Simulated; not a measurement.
## VSi2P4 monolayer in a perpendicular field

What dipole does a perpendicular field induce in the VSi2P4 monolayer, and does the gap follow? A positive field points along +c.

Program: an electronic-structure code. Level of theory: plane-wave DFT, RPBE+U-D3(BJ), built-in PAW. Results are calculated unless marked as measured.

## 1. Set-up

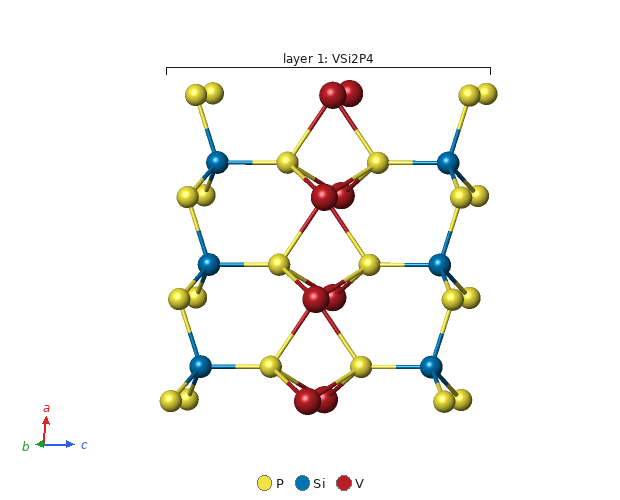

Start, viewed from the side, with the c axis across the page; phosphorus yellow, silicon blue, vanadium red. 3×1×1 cells are drawn. Bonds to atoms that aren't drawn are left out. Some periodic images of atoms are drawn too.

The cell holds 7 atoms: 4 P, 2 Si and 1 V. Its edges and angles: a = 3.480 Å, b = 3.480 Å, c = 26.232 Å, α = 90.0°, β = 90.0°, γ = 120.0°. Vacuum lies along c.

## 2. Relaxing the slab

The starting cell is a guess, so the in-plane lattice and the atoms are relaxed first, with the slab cut off from its images along the normal. The program lengthens the vector along the normal by itself, so c and the volume that it reports differ from the typed ones.

Contents of input.yaml:

```yaml
crystal:
  lattice:
    - [3.48, 0.0, 0.0]
    - [-1.74, 3.0137684052, 0.0]
    - [0.0, 0.0, 26.2317629169]
  atoms:
    - { symbol: P, position: [0.0, 0.0, 0.3430955071] }
    - { symbol: Si, position: [0.3333333333, 0.6666666667, 0.3676625841] }
    - { symbol: P, position: [0.3333333333, 0.6666666667, 0.4480994196] }
    - { symbol: V, position: [0.0, 0.0, 0.5], spin: 1.0 }
    - { symbol: P, position: [0.3333333333, 0.6666666667, 0.5519005804] }
    - { symbol: Si, position: [0.3333333333, 0.6666666667, 0.6323374159] }
    - { symbol: P, position: [0.0, 0.0, 0.6569044929] }
  periodic: [true, true, false]
magnetization:
  spin_polarized: true
kpoints:
  mp_grid: { grid: [12, 12, 1] }
hamiltonian:
  xc: rpbe
  dispersion: d3bj
  hubbard: { sites: [{ species: V, l: d, u_eff: 3.0 }] }
scf:
  occupations: { method: fermi_dirac, width: 0.05 }
  convergence: { dr2_threshold: 1.0e-09 }
relax:
  f_tol: 0.004
  max_steps: 90
  cell: {}
output:
  write_potential: true
  write_density: true
  volumetric_format: npy
```

The run is started by

```bash
$ dft run input.yaml --threads 4 --pin off --max-ram 6144MiB --backend cpu --events-out ev --progress --plain --runs-dir out
```

Numbers of over 12 decimals in the logs are rounded to 6 here.

What it wrote:

```text
Warning: crystal.periodic: the lattice vector that does not repeat stood 0.000° off the slab's normal, 26.232 Å along it as the deck builds it. The run solves the slab on a vector along the normal, 40.264 Å long, with every atom where it was (on the deck's vector they left 18.00 Å outside them, and the widest stretch free of ions among them is 2.11 Å). A fractional position that the run reports is one of the run's ce [...]
Warning: relax.cell: scf.convergence.dr2_threshold = 1e-9 eV is looser than the 2.1059143823e-10 eV advised for a relaxation that steers and ends on the stress (1e-10 eV for each atom of the cell: 7, times the square of relax.cell.stress_2d_tol = 0.05 N/m over 18.2 Å (the atoms' height at the walk's start and 5 Å past either face), 2.742e-2 GPa, over a crystal's default 0.05). What an SCF threshold leaves in a stress goes as its square root, and in the free energy as the threshold itself, and one threshold admits the most on a small cell: [figures from the program's tests cut] Set scf.convergence.dr2_threshold to 2.1059143823e-10 eV or tighter. [rest of the remark cut]
crystal.periodic: the lattice vector that does not repeat stood 0.000° off the slab's normal, 26.232 Å along it as the deck builds it. The run solves the slab on a vector along the normal, 40.264 Å long, with every atom where it was (on the deck's vector they left 18.00 Å outside them, and the widest stretch free of ions among them is 2.11 Å). A fractional position that the run reports is one of the run's cell, which [...]
P: projections on atomic orbitals take those of the free atom [Ne] 3s2 3p3, of charge +0.00 (hamiltonian.pseudopotentials.projection_atoms); the dataset's partial waves leave at most 1.0e-7 of an orbital's norm unspanned inside its sphere
Si: projections on atomic orbitals take those of the free atom [Ne] 3s2 3p2, of charge +0.00 (hamiltonian.pseudopotentials.projection_atoms); the dataset's partial waves leave at most 6.1e-8 of an orbital's norm unspanned inside its sphere
V: projections on atomic orbitals take those of the free atom [Ne] 3s2 3p6 3d3 4s2, of charge +0.00 (hamiltonian.pseudopotentials.projection_atoms); the dataset's partial waves leave at most 5.8e-7 of an orbital's norm unspanned inside its sphere
Engine: dft, aarch64-unknown-linux-gnu
Pseudopotentials: kind: paw
Pseudopotential: P, paw, valence charge 5, recommended cutoff 420 eV (normal), P.paw
Pseudopotential: Si, paw, valence charge 4, recommended cutoff 420 eV (normal), Si.paw
Pseudopotential: V, paw, valence charge 13, recommended cutoff 420 eV (normal), V.paw
Functional definition: RPBE
  parameter kappa = 0.804
  parameter beta = 0.066725
  exchange = rpbe_x(kappa = kappa, mu = beta*pi^2/3)
  correlation = pbe_c(beta = beta)
Crystal: 7 atoms, lattice volume = 422.280 Å³
Basis set: ecut = 420 eV, 8205 PW (Γ), exchange–correlation on 48×48×540 points (8 copies of the dense FFT grid, shifted against one another)
Bands: 28, of which v1, the nominal top of the filled ones, is band 21 counted from 1 (20 counted from 0)
Symmetry: 12 space group operations
Space group: P-6m2 (ITA 187), of the structure as read, at distance tolerance 7.5e-5 Å
Magnetic group: BNS 187.209 (UNI 1439), of the structure as read, at distance tolerance 7.5e-5 Å
k-points: 19 of 144 (time reversal used)
Non-local potential: P, projectors of the file, l = 0: 2, l = 1: 2, l = 2: 2
Non-local potential: Si, projectors of the file, l = 0: 2, l = 1: 2, l = 2: 2
Non-local potential: V, projectors of the file, l = 0: 3, l = 1: 2, l = 2: 3, l = 3: 1
PAW form: soft (Blöchl's): semilocal exchange-correlation on the pseudo side does not see the compensation charge
PAW frozen core: P, regenerated for the run's functional, and the local potential with it (the file was generated under x = pbe(κ = 0.804, μ = 0.219515), c = pbe(β = 0.066725))
PAW frozen core: Si, regenerated for the run's functional, and the local potential with it (the file was generated under x = pbe(κ = 0.804, μ = 0.219515), c = pbe(β = 0.066725))
PAW frozen core: V, regenerated for the run's functional, and the local potential with it (the file was generated under x = pbe(κ = 0.804, μ = 0.219515), c = pbe(β = 0.066725))
PAW one-centre angular grid: P, 110 points (default); XC on 64 Gauss nodes
PAW one-centre angular grid: Si, 110 points (default); XC on 64 Gauss nodes
PAW one-centre angular grid: V, 590 points (default); XC on 64 Gauss nodes
Initial density: superposition of atomic densities (neutral atoms: chi_scale 0, normalization atom)
Starting moments: Σ|m| = 1 μB on 1 of 7 sites
Initial wavefunctions: pseudopotential atomic-orbital guess
Functional: x = rpbe, c = pbe(β = 0.066725)
SCF iter   1: F=—  HF=-7239.033361 eV  |F-HF|=—  |Δ(HF+E_count)|=         —  Δρ=1.76e-2 (↑1.58e-2 ↓1.76e-2)  dr2=5.94e0  dr2_m=3.04e-2  M=0.983 μB ∫|m|=1.363 μB  β_m=1.00  ethr=3.10e-3  ⟨swp⟩=15.5  Hψ=9848  notcnv=0
preconditioner: auto → Resta (q_TF=auto, 1.850 Å⁻¹)  ε∞=2.6  [insulator: Δε(μ)=0.162 eV  Ē_g=8.193 eV  σ=0.050 eV  W_gap=0.67  n_scr=22 (ndim 8)  ℏωp=10.4 eV  f_vac=0.686  D(μ)=0.30/eV (n_scr^D=4)  ε∞_Penn≈2.6  vacuum switching on, ρ_ref=4.9e-3 e/Å³]
spin=Collinear: Resta preconditioning applied to the charge; magnetization (m = ρ↑ − ρ↓) channel mixes plain (no charge-response kernel on spin).
SCF iter   2: F=—  HF=-7238.298122 eV  |F-HF|=—  |Δ(HF+E_count)|=   7.35e-1  Δρ=1.22e-2 (↑1.22e-2 ↓1.01e-2)  dr2=2.52e0  dr2_m=4.30e-2  M=1.007 μB ∫|m|=1.669 μB  β_m=1.00  ethr=3.10e-3  ⟨swp⟩=4.0  Hψ=2708  notcnv=0  defer=48
SCF iter   3: F=—  HF=-7238.175608 eV  |F-HF|=—  |Δ(HF+E_count)|=   1.23e-1  Δρ=8.78e-3 (↑8.78e-3 ↓7.74e-3)  dr2=1.17e0  dr2_m=4.76e-3  M=0.991 μB ∫|m|=1.640 μB  β_m=0.30  ethr=3.10e-3  ⟨swp⟩=4.2  Hψ=2138  notcnv=0  defer=47
SCF iter   4: F=—  HF=-7238.036074 eV  |F-HF|=—  |Δ(HF+E_count)|=   1.40e-1  Δρ=3.70e-3 (↑3.70e-3 ↓3.39e-3)  dr2=1.81e-1  dr2_m=2.34e-3  M=1.005 μB ∫|m|=1.744 μB  β_m=1.00  ethr=2.84e-3  ⟨swp⟩=2.6  Hψ=1929  notcnv=0  defer=47
SCF iter   5: F=—  HF=-7238.079297 eV  |F-HF|=—  |Δ(HF+E_count)|=   4.32e-2  Δρ=1.60e-3 (↑1.60e-3 ↓1.18e-3)  dr2=3.27e-2  dr2_m=8.13e-4  M=1.010 μB ∫|m|=1.796 μB  β_m=1.00  ethr=4.41e-4  ⟨swp⟩=3.1  Hψ=2324  notcnv=0  defer=48
SCF iter   6: F=—  HF=-7238.096928 eV  |F-HF|=—  |Δ(HF+E_count)|=   1.76e-2  Δρ=1.05e-3 (↑1.05e-3 ↓7.26e-4)  dr2=1.22e-2  dr2_m=4.09e-4  M=1.010 μB ∫|m|=1.802 μB  β_m=1.00  ethr=7.98e-5  ⟨swp⟩=2.7  Hψ=2379  notcnv=0  defer=48
[...]
SCF iter   9: F=—  HF=-7239.986877 eV  |F-HF|=—  |Δ(HF+E_count)|=   1.92e-2  Δρ=1.54e-3 (↑1.54e-3 ↓8.65e-4)  dr2=1.27e-1  dr2_m=6.01e-4  M=0.996 μB ∫|m|=1.485 μB  β_m=0.09  ethr=7.61e-6  ⟨swp⟩=3.4  Hψ=2360  notcnv=0  defer=64  recentre
[...]
SCF iter  11: F=—  HF=-7239.982533 eV  |F-HF|=—  |Δ(HF+E_count)|=   8.63e-3  Δρ=3.52e-4 (↑3.52e-4 ↓1.86e-4)  dr2=2.45e-4  dr2_m=1.98e-4  M=1.000 μB ∫|m|=1.494 μB  β_m=0.27  ethr=3.45e-6  ⟨swp⟩=2.7  Hψ=2095  notcnv=0  defer=60
SCF iter  12: F=—  HF=-7239.982731 eV  |F-HF|=—  |Δ(HF+E_count)|=   1.98e-4  Δρ=2.29e-4 (↑2.29e-4 ↓1.64e-4)  dr2=6.63e-5  dr2_m=1.02e-4  M=1.001 μB ∫|m|=1.496 μB  β_m=0.59  ethr=5.98e-7  ⟨swp⟩=2.9  Hψ=2024  notcnv=0  defer=60
SCF iter  13: F=—  HF=-7239.983136 eV  |F-HF|=—  |Δ(HF+E_count)|=   4.05e-4  Δρ=9.55e-5 (↑9.55e-5 ↓3.96e-5)  dr2=1.69e-5  dr2_m=1.21e-5  M=1.002 μB ∫|m|=1.503 μB  β_m=0.74  ethr=1.62e-7  ⟨swp⟩=2.9  Hψ=2213  notcnv=0  defer=60
SCF iter  14: F=—  HF=-7239.983233 eV  |F-HF|=—  |Δ(HF+E_count)|=   9.71e-5  Δρ=6.06e-5 (↑6.06e-5 ↓3.46e-5)  dr2=6.41e-6  dr2_m=6.43e-6  M=1.003 μB ∫|m|=1.506 μB  β_m=0.87  ethr=4.12e-8  ⟨swp⟩=3.1  Hψ=2286  notcnv=0  defer=60
SCF iter  15: F=—  HF=-7239.983281 eV  |F-HF|=—  |Δ(HF+E_count)|=   4.75e-5  Δρ=2.68e-5 (↑2.68e-5 ↓2.63e-5)  dr2=7.05e-6  dr2_m=2.08e-6  M=1.004 μB ∫|m|=1.506 μB  β_m=0.94  ethr=1.56e-8  ⟨swp⟩=3.2  Hψ=2325  notcnv=0  defer=60
SCF iter  16: F=—  HF=-7239.983288 eV  |F-HF|=—  |Δ(HF+E_count)|=   7.30e-6  Δρ=1.46e-5 (↑1.46e-5 ↓1.46e-5)  dr2=8.48e-6  dr2_m=4.06e-7  M=1.004 μB ∫|m|=1.504 μB  β_m=0.80  ethr=1.56e-8  ⟨swp⟩=3.3  Hψ=2366  notcnv=0  defer=60
SCF iter  17: F=—  HF=-7239.983287 eV  |F-HF|=—  |Δ(HF+E_count)|=   1.12e-6  Δρ=1.25e-5 (↑7.60e-6 ↓1.25e-5)  dr2=3.33e-6  dr2_m=2.32e-7  M=1.004 μB ∫|m|=1.504 μB  β_m=0.70  ethr=1.56e-8  ⟨swp⟩=3.0  Hψ=1958  notcnv=0  defer=60
SCF iter  18: F=—  HF=-7239.983287 eV  |F-HF|=—  |Δ(HF+E_count)|=   2.63e-7  Δρ=6.78e-6 (↑6.78e-6 ↓6.19e-6)  dr2=1.21e-7  dr2_m=1.31e-7  M=1.004 μB ∫|m|=1.503 μB  β_m=0.83  ethr=8.12e-9  ⟨swp⟩=2.5  Hψ=1683  notcnv=0  defer=60
SCF iter  19: F=—  HF=-7239.983287 eV  |F-HF|=—  |Δ(HF+E_count)|=   6.01e-7  Δρ=8.40e-6 (↑5.22e-6 ↓8.40e-6)  dr2=5.29e-6  dr2_m=2.35e-8  M=1.004 μB ∫|m|=1.503 μB  β_m=0.83  ethr=2.95e-10  ⟨swp⟩=3.7  Hψ=2571  notcnv=0  defer=60
SCF iter  20: F=—  HF=-7239.983287 eV  |F-HF|=—  |Δ(HF+E_count)|=   3.45e-7  Δρ=4.65e-6 (↑4.65e-6 ↓1.28e-6)  dr2=1.92e-7  dr2_m=1.78e-8  M=1.004 μB ∫|m|=1.502 μB  β_m=0.79  ethr=2.95e-10  ⟨swp⟩=3.1  Hψ=2248  notcnv=0  defer=60
SCF iter  21: F=—  HF=-7239.983287 eV  |F-HF|=—  |Δ(HF+E_count)|=   1.54e-7  Δρ=7.49e-6 (↑7.49e-6 ↓6.00e-6)  dr2=1.06e-6  dr2_m=5.14e-9  M=1.004 μB ∫|m|=1.502 μB  β_m=0.52  ethr=2.95e-10  ⟨swp⟩=2.8  Hψ=2063  notcnv=0  defer=60  recentre
SCF iter  22: F=—  HF=-7239.983287 eV  |F-HF|=—  |Δ(HF+E_count)|=   1.50e-7  Δρ=1.92e-6 (↑1.92e-6 ↓6.12e-7)  dr2=2.81e-8  dr2_m=3.82e-9  M=1.004 μB ∫|m|=1.502 μB  β_m=0.63  ethr=2.95e-10  ⟨swp⟩=2.8  Hψ=2116  notcnv=0  defer=60
SCF iter  23: F=—  HF=-7239.983287 eV  |F-HF|=—  |Δ(HF+E_count)|=   7.60e-9  Δρ=4.56e-7 (↑4.56e-7 ↓1.35e-7)  dr2=1.38e-9  dr2_m=1.75e-10  M=1.004 μB ∫|m|=1.502 μB  β_m=0.74  ethr=6.86e-11  ⟨swp⟩=2.9  Hψ=2098  notcnv=0  defer=60
SCF iter  24: F=-7239.983287 eV  HF=-7239.983287 eV  |F-HF|=1.91e-11  |Δ(HF+E_count)|=   1.50e-9  Δρ=1.67e-7 (↑1.67e-7 ↓9.41e-8)  dr2=1.87e-10  dr2_m=2.84e-11  M=1.004 μB ∫|m|=1.502 μB  ethr=2.44e-12  ⟨swp⟩=3.3  Hψ=2618  notcnv=0
SCF 1 converged in 24 iterations: F = -7239.983287 eV  dr2 = 1.87e-10
a single-point calculation of the run's input, under the relaxation's own `scf.mixing.negative_modes` where the relaxation goes by `scf.lower_state_search: light` itself or types `scf.max_iter`, was made at the relaxed geometry, from the atoms, in 24 SCF iterations in all. It converged +0.0 meV from the relaxation's final energy, with moments (0.00, 0.01, -0.08, 0.94, -0.08, 0.01, 0.00 Bohr magnetons, atom by atom), which does not count as lower, and the relaxation's result stands. No further magnetic order was relaxed to its end, and one can end lower (see `relax.adjacent_minimum`).
SCF converged after 9 iterations
Magnetization: 1.0039 μB (21.0020 up, 19.9980 down)
Absolute magnetization: 1.5027 μB (∫|ρ↑−ρ↓|, with the PAW one-centre terms)
Spin contamination: 0.0828 ħ² per cell (⟨S²⟩ above its minimum at these occupations)
Per-site moments (μB) at R_I (Å): [(-0.00192541, 0.900310), (0.00846395, 0.899117), (-0.075364, 0.899117), (0.942382, 0.962560), (-0.075364, 0.899117), (0.00846395, 0.899117), (-0.00192541, 0.900310)]
Free energy (F): -7239.983287 eV
Harris-Foulkes:  -7239.983287 eV  (|F-HF|=1.35e-10)
Internal energy: -7239.981771 eV  (E = F + TS)
E sigma→0 (E₀):  -7239.982529 eV
Entropy (-TS):   -0.001516 eV (-0.217 meV/atom)
Fermi energy:    -5.143031 eV
--- Per-component energies (eV) ---
  E_band       = -744.757761
  E_kinetic    = 717.517786
  E_local      = -112006.708721  (includes V_loc(G=0)·N_el)
  E_nonlocal   = 140.095057
  E_hartree    = 55573.771656
  E_xc         = -495.047680
  E_vxc        = -511.455854  (∫ρ·V_xc dr)
  E_hubbard    = 3.166742  (on-site DFT+U / exact-exchange correction)
  E_vhub       = 0.331269  (the Hubbard potential's part of the band-sum identity)
  E_paw        = -4439.874156  (= ΣΔE_a)
  E_vpaw       = -232.079165  (= ΣTr[D̂ρ^β])
  E_aug_tail   = 0.000301  (compensation charges beyond the density's cutoff)
  E_ewald      = 53279.110609
  E_disp       = -11.791347  (pairwise vdW)
  E_core_change = -0.222018  (= ΣΔE_core)
  E_smearing   = -0.001516  (= −TS)
  E_closure    = -0.000000  (closes the sum)
  Σ components = -7239.983287   (vs F -7239.983287, Δ=0.00e0)
--- Forces (eV/Å), atoms counted from 1 ---
  atom   1  P     -0.00000000     0.00000000    -0.00089650
  atom   2  Si     0.00000000    -0.00000000    -0.00027369
  atom   3  P      0.00000000     0.00000000     0.00291812
  atom   4  V     -0.00000000     0.00000000    -0.00000000
  atom   5  P      0.00000000     0.00000000    -0.00291812
  atom   6  Si     0.00000000    -0.00000000     0.00027369
  atom   7  P      0.00000000     0.00000000     0.00089650
  max |Σ_I F_I| component: 1.41e-15 eV/Å
--- 2D stress c σ (N/m, compression-positive) ---
       -0.007779      -0.000000      -0.000000
        0.000000      -0.007779      -0.000000
       -0.000000      -0.000000      -0.000000
  P = ½ c Tr σ = -0.0078 N/m
--- Band table (eV; the first three rows and the last of 38) ---
  k-point 0 ↑: bands = [... 17 lower, -5.3685, -5.3685, -5.3253, -5.3253, -2.1369, -2.1369, -1.9408, -1.9408, ... 3 higher]
  k-point 1 ↑: bands = [... 17 lower, -5.8394, -5.8302, -5.6185, -5.5571, -2.4805, -2.3805, -2.0058, -2.0011, ... 3 higher]
  k-point 2 ↑: bands = [... 17 lower, -6.1753, -6.1438, -6.0300, -5.9827, -3.1446, -2.9811, -2.3681, -1.7856, ... 3 higher]
  k-point 18 ↓: bands = [... 17 lower, -8.1184, -6.8021, -6.2320, -3.9279, -3.8009, -2.8599, -2.7856, -2.1584, ... 3 higher]
  the weakly bound empty levels are not read free of the cell's end (hubbard_term)
--- Relaxed structure (6 steps of the walk, 6 accepted, 1 SCFs on fresh bases) ---
  F+E_penalty+E_count = -7239.98328692 eV   max|allowed force component| = 2.918e-3 eV/Å   (the final SCF, on the basis selected at the relaxed cell)
  cell:  # Å, volume = 375.0603 Å³
    - [3.279664, 0.0, 0]
    - [-1.639832, 2.840272, 0]
    - [0, 0, 40.263526]
  atoms:
    - { symbol: P, position: [1.2019821598587634e-17, -7.681014648796187e-18, 0.210787] }
    - { symbol: Si, position: [0.333333, 0.666667, 0.237746] }
    - { symbol: P, position: [0.333333, 0.666667, 0.291881] }
    - { symbol: V, position: [1.3594567647811884e-17, -4.5315225503476844e-18, 0.325751] }
    - { symbol: P, position: [0.333333, 0.666667, 0.359621] }
    - { symbol: Si, position: [0.333333, 0.666667, 0.413756] }
    - { symbol: P, position: [1.5169313697036134e-17, -1.3820304518991845e-18, 0.440715] }
```

The job ended after 6.9 min (4 threads of Arm Neoverse N1, shared host; peak memory 1.1 GiB; 20 min of CPU time).

Step by step:

| step | energy less that of the first step (eV) | largest force component (eV/Å) | volume (Å³) |
| --- | --- | --- | --- |
| 1 | 0.0000 | 3.0913 | 422.28 |
| 2 | -1.2917 | 1.4400 | 414.15 |
| 3 | -1.6858 | 0.8296 | 396.26 |
| 4 | -1.8221 | 0.3241 | 379.81 |
| 5 | -1.8322 | 0.1035 | 375.92 |
| 6 | -1.8328 | 0.0037 | 375.06 |
| 7* | -1.8308 | 0.0029 | 375.06 |
| 7* | -1.8308 | 0.0029 | 375.06 |

Relaxation steps marked * repeat the geometry before them on a plane-wave basis chosen anew for their cell, so energy and pressure can jump there.

The run keeps the 12 symmetry operations that it works with, so distortions that break them were not tested.

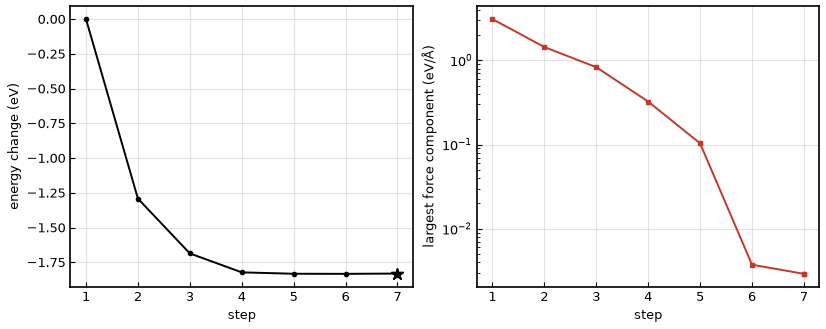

Energy and largest force along the relaxation. Stars mark steps on a basis chosen anew.

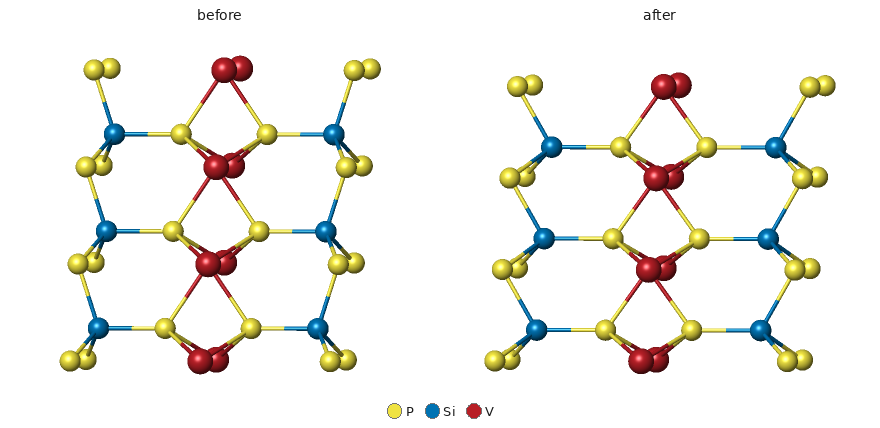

The structure before and after the relaxation, drawn at the same scale. Bonds to atoms that aren't drawn are left out.

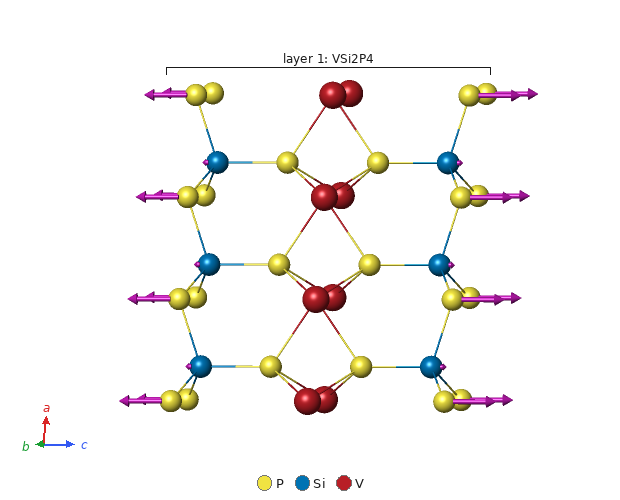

Displacements in the relaxation, exaggerated, measured against the changing cell; the longest in the cell stands for 0.51 Å. Bonds to atoms that aren't drawn are left out. 3×1×1 cells are drawn. Some periodic images of atoms are drawn too.

| cell as run | before | after | change |
| --- | --- | --- | --- |
| a (Å) | 3.480 | 3.280 | -5.8 % |
| b (Å) | 3.480 | 3.280 | -5.8 % |

The atoms that moved most (Å, along periodic axes as changes of fractional coordinates times the final cell, across vacuum about the mean position):

| atom | dx | dy | dz | length |
| --- | --- | --- | --- | --- |
| P7 | 0.000 | 0.000 | 0.513 | 0.513 |
| P1 | 0.000 | 0.000 | -0.513 | 0.513 |
| Si2 | 0.000 | 0.000 | -0.072 | 0.072 |
| Si6 | 0.000 | 0.000 | 0.072 | 0.072 |

The relaxed structure:

```cif
data_structure
_symmetry_space_group_name_H-M 'P 1'
_symmetry_Int_Tables_number 1
_cell_length_a 3.2797
_cell_length_b 3.2797
_cell_length_c 40.2635
_cell_angle_alpha 90.000
_cell_angle_beta 90.000
_cell_angle_gamma 120.000
_cell_volume 375.06
loop_
_atom_site_label
_atom_site_type_symbol
_atom_site_fract_x
_atom_site_fract_y
_atom_site_fract_z
_atom_site_occupancy
P1 P 0.00000 0.00000 0.21079 1
Si2 Si 0.33333 0.66667 0.23775 1
P3 P 0.33333 0.66667 0.29188 1
V4 V 0.00000 0.00000 0.32575 1
P5 P 0.33333 0.66667 0.35962 1
Si6 Si 0.33333 0.66667 0.41376 1
P7 P 0.00000 0.00000 0.44071 1
```

This step gave:

```yaml
energy_at_zero_smearing: -7239.9825 eV
total_moment: 1.004 μB
site_moments: -0.001925, 0.008464, -0.07536, 0.9424, -0.07536, 0.008464, -0.001925 μB
```

Site moment by atom:

| atom | site moment (μB) |
| --- | --- |
| P1 | -0.002 |
| Si2 | 0.008 |
| P3 | -0.075 |
| V4 | 0.942 |
| P5 | -0.075 |
| Si6 | 0.008 |
| P7 | -0.002 |

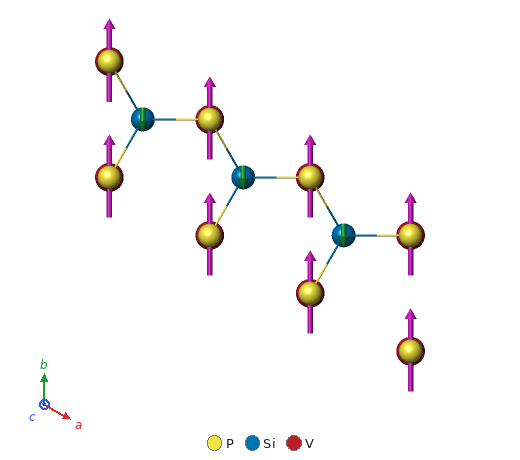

Site moment as arrows, the longest 0.942 μB. Up and down stand for the sign. Arrows give size and sign along the axis of quantisation, drawn up and down the page. Each arrow also spans its atom, so small moments look longer than they are. The two directions have two colours. Bonds to atoms that aren't drawn are left out. 3×1×1 cells are drawn. Some periodic images of atoms are drawn too.

The lattice constant a goes from 3.480 to 3.280 Å.

(Part 1 of 4 ends here.)

[Logs are printed without paths, hosts, clocks, repeated set-up lines and the standing remarks that a program may print on its own settings, such as how far it seeks lower states.]

[Hosts, paths, dates, database ids (printed as entryN), source tags and the programs' standing remarks are cut or masked in the printed files.]

[Maps of the electrostatic potential energy from the program leave out the sawtooth potential of an applied field or a dipole correction, so their vacuum need not be flat; planar profiles and work functions include it.]
